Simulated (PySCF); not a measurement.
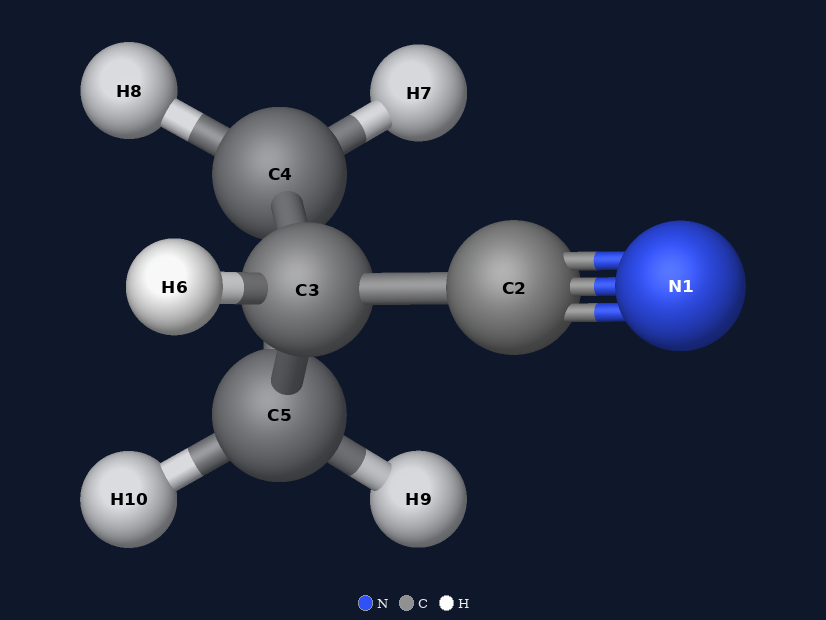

The computed structure is the end point of a GFN2-xTB optimisation. No frequency run is at hand to confirm it as a minimum. Method: delta-SCF UKS SCAN, pcX-2 on the ionised atom, pcseg-1 elsewhere, spin-free X2C (PySCF 2.14.0).

Give the core-electron binding energies (to vacuum) of N1 1s, C2 1s, C3 1s, C4 1s.

```csv
atom,level,binding energy (eV)
N1,1s,404.8
C2,1s,292.1
C3,1s,292.3
C4,1s,291.5
```

The PySCF run behind this (10 atoms in its input) took 14 s (wall time) on one thread (processor not recorded).
